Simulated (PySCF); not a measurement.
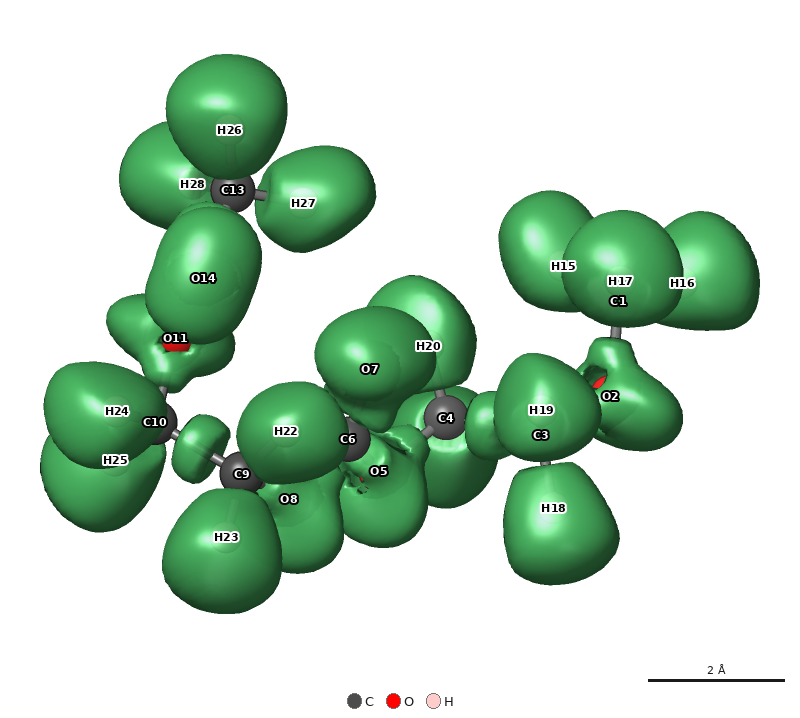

C$_{8}$H$_{14}$O$_{6}$. Isosurface of the ELF at 0.75 (green), seen at a tilt. Only the valence region is drawn (cores and ρ < 0.01 e/Å³ removed).

Geometry: GFN2-xTB.

Computed with mPW1PW91/6-31G*, SCF density, gas phase, non-relativistic (PySCF 2.14.0).

```
atom    x (Å)    y (Å)    z (Å)
   C   3.7222   2.0178   0.8378
   O   4.1090   0.7796   0.2865
   C   3.0782  -0.1650   0.1855
   C   2.0917   0.1355  -0.9571
   O   1.2099  -0.9628  -1.1667
   C   0.1666  -1.0446  -0.3420
   O  -0.0967  -0.2630   0.5283
   O  -0.5178  -2.1468  -0.6463
   C  -1.7427  -2.3590   0.0497
   C  -2.9083  -1.6919  -0.6847
   O  -2.7673  -0.2798  -0.6832
   C  -3.0827   0.3528   0.4639
   C  -2.7161   1.8045   0.3879
   O  -3.5798  -0.2024   1.4055
   H   3.0867   2.5907   0.1547
   H   4.6429   2.5702   1.0153
   H   3.1909   1.8780   1.7858
   H   3.5686  -1.1210  -0.0175
   H   2.5206  -0.2390   1.1306
   H   1.5050   1.0319  -0.7323
   H   2.6334   0.2635  -1.8958
   H  -1.6683  -1.9542   1.0640
   H  -1.8870  -3.4396   0.0789
   H  -3.8453  -1.9707  -0.1909
   H  -2.9186  -1.9883  -1.7346
   H  -3.3022   2.3755   1.1009
   H  -1.6617   1.8775   0.6508
   H  -2.8521   2.1782  -0.6220
```

Where are the electrons localised?

Answer. The ELF exceeds this value in three regions between bonded C–C atoms (shared pairs), 14 regions around hydrogen nuclei and six regions on O in which the atom's valence shell and bonds are merged.

Values along some short contacts:
C–O (1.20 Å): the ELF peaks at about 0.85 between the atoms: a short, multiple covalent bond. C–C (1.50 Å): the ELF peaks at about 0.95 between the atoms; a shared electron pair.

The mPW1PW91/6-31G* NMR shielding run behind this (28 atoms in its input) took 67 s on one thread of Arm Neoverse V2, with a peak memory of 1.4 GiB. The host was shared with other jobs.
